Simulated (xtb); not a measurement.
**Energy and gradient calculation, with input and output: Na2H2**

The run: energy and gradient calculation of Na2H2 ((NaH)2 ring). Method and program: GFN0-xTB (xtb 6.7.1).

The geometry comes from this level: GFN2-xTB.

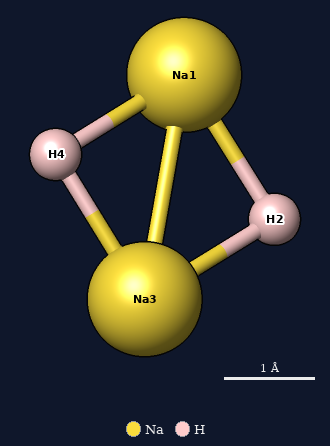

Figure 1. The structure (ball-and-stick view, seen at an oblique angle; atoms are numbered from 1 in the order of the input). Sticks mark near contacts. Bond lengths as drawn: H–Na 1.90 to 1.92 Å and Na–Na 2.68 Å.

### Input file (coord)
```
$coord
      1.962575066730      1.127429503213     -1.121760324839  na
     -1.131851462345      2.295185761925      0.297216124881  h
     -1.959305840534     -1.138786757222      1.128223188185  na
      1.128563338888     -2.283828507916     -0.303697885489  h
$end
```

### File xcontrol
```
$chrg 0
$spin 0
$end
```

Launch command:
```bash
xtb coord --grad --json -I xcontrol --gfn0 -P 1 > run.log 2> xtb.err
```

### Output
```
* xtb version 6.7.1
   ID    Z sym.   atoms
    1   11 na     1, 3
    2    1 h      2, 4

           -------------------------------------------------
          |                Calculation Setup                |
           -------------------------------------------------

          program call               : xtb coord --grad --json -I xcontrol --gfn0 -P 1
          coordinate file            : coord
          omp threads                :                     1

########################################################################
[WARNING] Please study the warnings concerning your input carefully
-1- prog_main_parseArguments: The use of '--gfn0' is discouraged, please use '--gfn 0' next time
########################################################################

           -------------------------------------------------
          |                 G F N 0 - x T B                 |
           -------------------------------------------------

      * Hamiltonian:
        H0-scaling (s, p, d)           2.000000    2.486800    2.270000
        zeta-weighting                 1.000000
      * Dispersion:
        s8                             2.850000
        a1                             0.800000
        a2                             4.600000
        s9                             0.000000
      * Repulsion:
        kExp                           1.500000
        rExp                           1.000000
      * Coulomb:
        alpha                          0.000000
        third order                    atomic
        anisotropic                    false
      * Polar bond correction:
        rad-shift                      0.053700
        strength                      -0.012900
        en-exp                         3.484700
        en-scale                       0.509700

          ...................................................
          :                      SETUP                      :
          :.................................................:
          :  # basis functions                  12          :
          :  # atomic orbitals                  12          :
          :  # shells                            8          :
          :  # electrons                         4          :
          :  electronic temp.          300.0000000     K    :
          :  accuracy                    1.0000000          :
          :  -> integral cutoff          0.2500000E+02      :
          :  -> integral neglect         0.1000000E-07      :
          ...................................................
  Checking positiv definite overlap ...  done.

         #    Occupation            Energy/Eh            Energy/eV
      -------------------------------------------------------------
         1        2.0000           -0.5153654             -14.0238
         2        2.0000           -0.4509694             -12.2715 (HOMO)
         3                         -0.3442298              -9.3670 (LUMO)
         4                         -0.2004497              -5.4545
         5                         -0.1734903              -4.7209
         6                         -0.1253942              -3.4122
         7                         -0.0844170              -2.2971
       ...                                ...                  ...
        12                          8.0586334             219.2866
      -------------------------------------------------------------
                  HL-Gap            0.1067396 Eh            2.9045 eV
             Fermi-level            0.0000000 Eh            0.0000 eV

 EHT (total)                   0 d,  0 h,  0 min,  0.000 sec
 EHT setup                      ...        0 min,  0.000 sec (  8.055%)
 Coordination number            ...        0 min,  0.000 sec (  4.961%)
 EEQ model density              ...        0 min,  0.000 sec (  3.048%)
 D4 Dispersion                  ...        0 min,  0.000 sec ( 13.977%)
 Integral evaluation            ...        0 min,  0.000 sec ( 21.153%)
 Cholesky factorization         ...        0 min,  0.000 sec (  2.648%)
 Zeroth order Hamiltonian       ...        0 min,  0.000 sec ( 16.411%)
 Gradient calculation           ...        0 min,  0.000 sec ( 22.113%)

         :::::::::::::::::::::::::::::::::::::::::::::::::::::
         ::                     SUMMARY                     ::
         :::::::::::::::::::::::::::::::::::::::::::::::::::::
         :: total energy              -2.129075103154 Eh    ::
         :: gradient norm              0.015530606212 Eh/a0 ::
         :: HOMO-LUMO gap              2.904531372750 eV    ::
         ::.................................................::
         :: H0 energy                 -1.932669509296 Eh    ::
         :: repulsion energy           0.003706543901 Eh    ::
         :: electrostat energy        -0.199279559478 Eh    ::
         :: -> Gsolv                   0.000000000000 Eh    ::
         ::    -> Gsasa                0.000000000000 Eh    ::
         ::    -> Gshift               0.000000000000 Eh    ::
         :: dispersion energy         -0.000832578281 Eh    ::
         :: short-range corr.          0.000000000000 Eh    ::
         :: add. restraining           0.000000000000 Eh    ::
         :: total charge               0.000000000000 e     ::
         :::::::::::::::::::::::::::::::::::::::::::::::::::::

           -------------------------------------------------
          |                Property Printout                |
           -------------------------------------------------

    * Orbital Energies and Occupations

         #    Occupation            Energy/Eh            Energy/eV
      -------------------------------------------------------------
         1        2.0000           -0.5153654             -14.0238
         2        2.0000           -0.4509694             -12.2715 (HOMO)
         3                         -0.3442298              -9.3670 (LUMO)
         4                         -0.2004497              -5.4545
         5                         -0.1734903              -4.7209
         6                         -0.1253942              -3.4122
         7                         -0.0844170              -2.2971
         8                          0.0170647               0.4644
         9                          0.3658413               9.9550
        10                          0.3973746              10.8131
        11                          0.3974819              10.8160
        12                          8.0586334             219.2866
      -------------------------------------------------------------
                  HL-Gap            0.1067396 Eh            2.9045 eV
             Fermi-level            0.0000000 Eh            0.0000 eV

     #   Z          covCN         q      C6AA      α(0)
     1  11 na       2.532     0.469    97.472    30.425
     2   1 h        1.548    -0.468    89.919    14.804
     3  11 na       2.529     0.469    97.486    30.427
     4   1 h        1.553    -0.470    91.282    14.915

 Mol. C6AA /au·bohr⁶  :       1307.036549
 Mol. C8AA /au·bohr⁸  :      77117.297812
 Mol. α(0) /au        :         90.570477

Wiberg/Mayer (AO) data.
largest (>0.10) Wiberg bond orders for each atom

 ---------------------------------------------------------------------------
     #   Z sym  total        # sym  WBO       # sym  WBO       # sym  WBO
 ---------------------------------------------------------------------------
     1  11 na   1.013 --     4 h    0.373     2 h    0.373     3 na   0.267
     2   1 h    0.857 --     1 na   0.373     3 na   0.373     4 h    0.111
     3  11 na   1.013 --     4 h    0.373     2 h    0.373     1 na   0.267
     4   1 h    0.858 --     1 na   0.373     3 na   0.373     2 h    0.111
 ---------------------------------------------------------------------------

Topologies differ in total number of bonds
Writing topology from bond orders to xtbtopo.mol

 dipole moment from electron density (au)
     X       Y       Z
   0.0041  -0.0162   0.0097  total (Debye):    0.049

           -------------------------------------------------
          | TOTAL ENERGY               -2.129075103154 Eh   |
          | GRADIENT NORM               0.015530606212 Eh/α |
          | HOMO-LUMO GAP               2.904531372750 eV   |
           -------------------------------------------------

------------------------------------------------------------------------
------------------------------------------------------------------------
 total:
 *  cpu-time:     0 d,  0 h,  0 min,  0.007 sec
 * ratio c/w:     1.000 speedup
 SCF:
 *  cpu-time:     0 d,  0 h,  0 min,  0.001 sec
 * ratio c/w:     0.999 speedup
```

### Standard error
```
normal termination of xtb
```

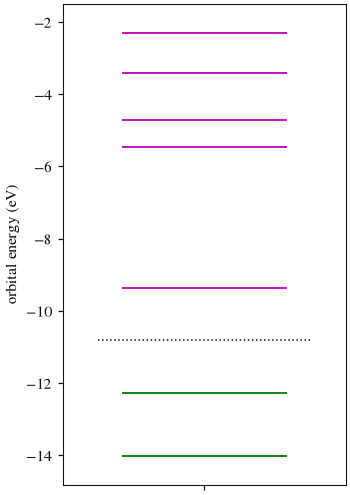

Figure 2. Orbital energies near the frontier; the dotted line parts filled from empty levels, and levels within 0.02 eV of each other stand side by side. Highest filled −12.27 eV, lowest empty −9.37 eV, 2.90 eV apart.

### Results in brief

```tsv
quantity	value
outcome	converged
electrons treated	4
total energy	−2.129075 hartree
dispersion energy	−0.000833 hartree
basis functions	12
largest force	0.424 eV/Å
HOMO	−12.27 eV
LUMO	−9.37 eV
dipole moment	0.05 D
hardware	1 thread of Intel Xeon (Sapphire Rapids), 64 GiB of memory available, shared host
peak memory	0.07 GiB
```
